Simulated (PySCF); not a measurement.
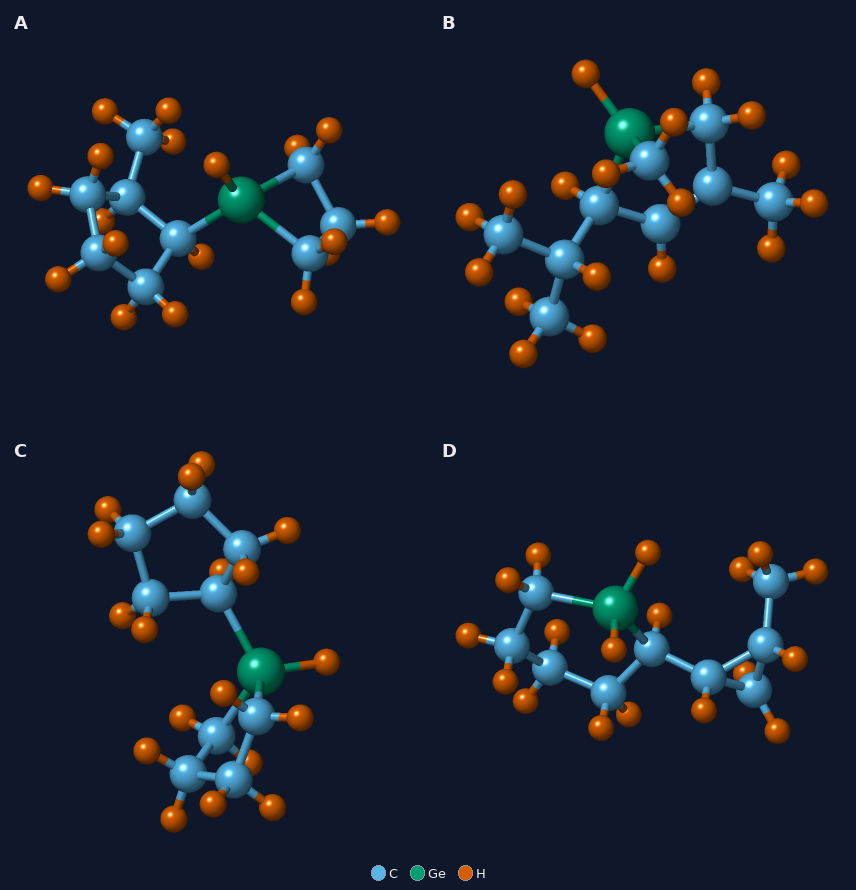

Figure drawn from computed geometries.

Q: Match each picture to its SMILES.
(1) C[C@@H]1CCC[C@@H]1[GeH]1[CH2]C[CH2]1
(2) CC1=C[C@@H](C(C)C)[Ge@@H]([CH3])[CH2]1
(3) C1CC[CH]([GeH]2[CH2]CC[CH2]2)C1
(4) C[C@@H]1C[C@@H]1[C@H]1CCC[CH2][GeH2]1

A: A is (1), B is (2), C is (3), D is (4).

Timing: 4 timed runs behind this (inputs of 28 atoms) took 7.1 to 16 min of wall time each, on one thread of AMD EPYC. The hosts were shared with other jobs.
